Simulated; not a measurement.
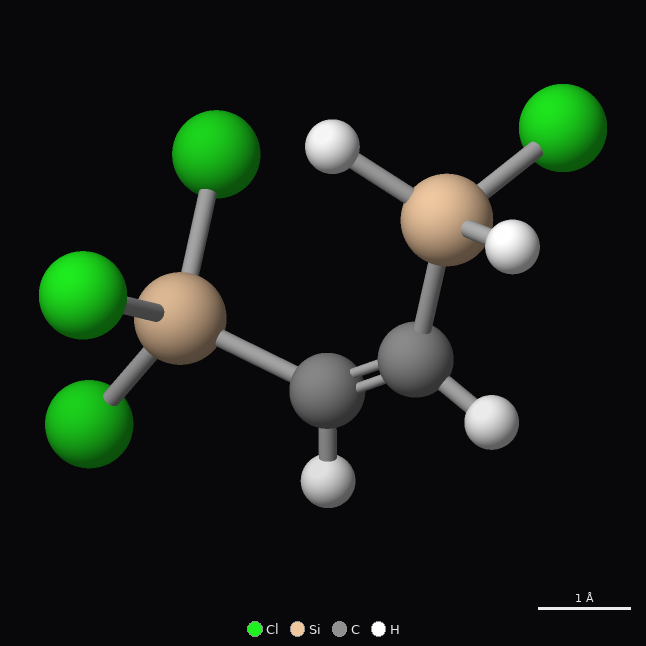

The structure as it stands in the input.

The calculation was set up as follows.

```yaml
crystal:
  periodic: [false, false, false]
  atoms:
    - {symbol: Cl, position_ang: [2.385200, 1.439500, -1.480900]}
    - {symbol: Si, position_ang: [1.837200, 0.576400, 0.269800]}
    - {symbol: C, position_ang: [0.757800, -0.818800, -0.306500]}
    - {symbol: C, position_ang: [-0.473600, -0.960100, -0.335800]}
    - {symbol: Si, position_ang: [-1.917400, 0.108000, 0.137400]}
    - {symbol: Cl, position_ang: [-1.803300, 0.426700, 2.154000]}
    - {symbol: Cl, position_ang: [-1.747400, 1.869300, -0.841000]}
    - {symbol: Cl, position_ang: [-3.618700, -0.800100, -0.314000]}
    - {symbol: H, position_ang: [1.081800, 1.556000, 1.144300]}
    - {symbol: H, position_ang: [3.079400, 0.093900, 0.950700]}
    - {symbol: H, position_ang: [1.395600, -1.640100, -0.634200]}
    - {symbol: H, position_ang: [-0.899500, -1.905800, -0.709900]}
basis:
  gaussian: {orbitals: def2-SVP}
hamiltonian: {xc: pbe, dispersion: d4}
relax: {f_tol: 0.03, max_steps: 200}
```

Output (its end):

```
mean field -67936.25984404 eV, -2496.6115004175 hartree, gradient 1.5e-5 eV, S^2 0.000000; 1 other end points of the search recorded, 0 dependent functions left out
the calculation of the forces begins
reference -67936.25988339 eV, -2496.6115018637 hartree; 56, 56 occupied and 100, 100 virtual orbitals, 1720 factors
Total energy: -67936.81933723 eV, -2496.6320614133 hartree
Atom 0 at     2.516467     1.591158    -1.468479 Å, force     0.001619     0.000630     0.001108 eV/Å
Atom 1 at     1.774851     0.619768     0.219495 Å, force     0.007862     0.005053    -0.001648 eV/Å
Atom 2 at     0.822357    -0.903135    -0.345300 Å, force     0.006135    -0.003627    -0.000437 eV/Å
Atom 3 at    -0.517761    -1.100264    -0.341248 Å, force    -0.007871    -0.000863    -0.001747 eV/Å
Atom 4 at    -1.835606     0.113054     0.193137 Å, force    -0.004849     0.000139     0.005518 eV/Å
Atom 5 at    -1.781006     0.458260     2.232441 Å, force     0.000898     0.001157     0.000046 eV/Å
Atom 6 at    -1.624362     1.924796    -0.780593 Å, force     0.001429    -0.000882     0.001876 eV/Å
Atom 7 at    -3.675441    -0.692581    -0.288438 Å, force    -0.000591     0.001593    -0.000171 eV/Å
Atom 8 at     0.920125     1.566310     0.999784 Å, force    -0.006976     0.000688    -0.003334 eV/Å
Atom 9 at     2.945239     0.164379     1.041155 Å, force    -0.000844    -0.003762    -0.002326 eV/Å
Atom 10 at     1.454146    -1.730512    -0.726190 Å, force    -0.001796     0.001846     0.005540 eV/Å
Atom 11 at    -0.921909    -2.066334    -0.701864 Å, force     0.004984    -0.001970    -0.004424 eV/Å
Dipole moment:     0.129276    -0.381087     0.064725 e Å
```

Cost: the calculation behind this (12 atoms in its input) took 8.5 s (wall time) on one NVIDIA H100 GPU, with 2 threads (processor not recorded). The GPU was shared, and the program was a development build.
